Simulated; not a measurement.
Single-point calculation, with input and output: C₂H₄I₂

- system: C₂H₄I₂ (1,2-diiodoethane)
- method: PBE0/3-21G, RKS

The geometry comes from this level: PBE0-D4/def2-TZVP.

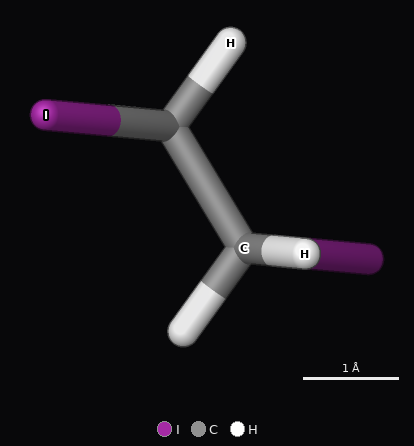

**Figure 1.** The structure as given in the input (stick view, seen at a tilt). Bond lengths as drawn: C–C 1.50 Å, C–H 1.09 Å and C–I 2.15 Å.

## Input
```yaml
crystal:
  periodic: [false, false, false]
  atoms:
    - {symbol: I, position_ang: [-1.435820, 1.715660, -1.122080]}
    - {symbol: C, position_ang: [0.245030, 0.554940, -0.437170]}
    - {symbol: C, position_ang: [-0.245030, -0.554990, 0.437100]}
    - {symbol: I, position_ang: [1.435860, -1.715340, 1.122510]}
    - {symbol: H, position_ang: [0.739580, 0.197190, -1.336260]}
    - {symbol: H, position_ang: [0.888660, 1.254410, 0.089510]}
    - {symbol: H, position_ang: [-0.739830, -0.197230, 1.336040]}
    - {symbol: H, position_ang: [-0.888440, -1.254620, -0.089660]}
basis:
  gaussian:
    orbitals: 3-21G-spherical.json
hamiltonian:
  xc: pbe0
```

Hardware: 1 thread of Arm Neoverse V2, 24 GiB of memory available, shared host.

Run as:
```bash
dft run in.yaml --threads 1 --pin off --max-ram 3480MiB --events-out events.jsonl --progress --plain --runs-dir runs
```

## Log
```
Functional definition: PBE0
  name "PBE0"
  parameter a = 0.25
  parameter kappa = 0.804
  parameter beta = 0.06672455060314922
  exchange = (1 - a)*pbe_x(kappa = kappa, mu = beta*pi^2/3) + a*exact_x
  correlation = pbe_c(beta = beta)
1140 factors; integrals over basis functions are off by at most 9.1e-4 eV
mean field evaluation 1: about -377074.8247 eV, gradient 2.6e1 eV
mean field evaluation 2: about -377073.7322 eV, gradient 3.1e1 eV
mean field evaluation 4: about -377076.3302 eV, gradient 3.2e-1 eV
mean field evaluation 8: about -377076.3243 eV, gradient 8.6e-3 eV
mean field -377076.32431595 eV, -13857.2993270985 hartree, gradient 3.4e-5 eV, S^2 0.000000; 0 other end points of the search recorded, 0 dependent functions left out
reference -377076.32433674 eV, -13857.2993278626 hartree; 61, 61 occupied and 27, 27 virtual orbitals, 1140 factors
Total energy: -377076.32433674 eV, -13857.2993278626 hartree
```

## Summary

- outcome: converged
- total energy: −13857.299328 hartree
- basis functions: 88
- SCF solution under orbital rotations: stable
- wall time: 4.5 s
- peak memory: 0.27 GiB
